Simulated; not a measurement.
```yaml
atoms:
  - { symbol: Cu, position_ang: [0.0001, -0.0002, 0.0000] }
  - { symbol: C, position_ang: [1.8793, -0.0010, -0.0343] }
  - { symbol: N, position_ang: [3.0460, -0.0003, -0.0564] }
  - { symbol: C, position_ang: [0.0012, 1.8793, 0.0108] }
  - { symbol: N, position_ang: [0.0002, 3.0461, 0.0184] }
  - { symbol: C, position_ang: [-1.8792, 0.0009, 0.0328] }
  - { symbol: N, position_ang: [-3.0459, 0.0016, 0.0514] }
  - { symbol: C, position_ang: [-0.0011, -1.8798, -0.0092] }
  - { symbol: N, position_ang: [-0.0007, -3.0466, -0.0135] }
```

Geometry: r2SCAN-D4/def2-SVPD; not at a stationary point (largest force 1.5 eV/Å).

The calculation used RKS PBE0-D4/def2-TZVPD.

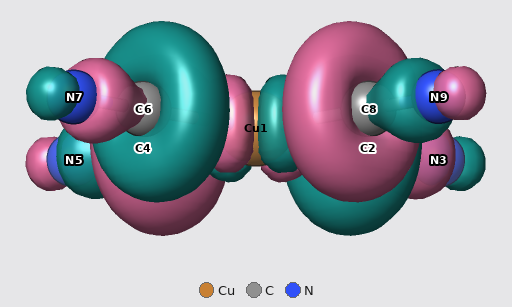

C4CuN4 (charge −1). The LUMO at ±0.1 Å⁻³ᐟ² (teal and pink are the two phases), seen from one side.

> What is the character of this orbital?

It lies mainly on Cu1 (about 30 %), C2 (about 15 %), C4 (about 15 %), C6 (about 15 %) and C8 (about 15 %); it is symmetric in the molecular plane (an in-plane orbital: σ, lone-pair or in-plane π type); it is gerade (even under inversion). Its energy is −0.21 eV.

The PBE0-D4/def2-TZVPD single point behind this (9 atoms in its input) took 9 s on 4 threads of Intel Xeon 6975P-C. Launch command: `dft run in.yaml --threads 4 --pin off --events-out ev --progress --plain --max-ram 4787MiB`. The host was shared, and the program was a development build.
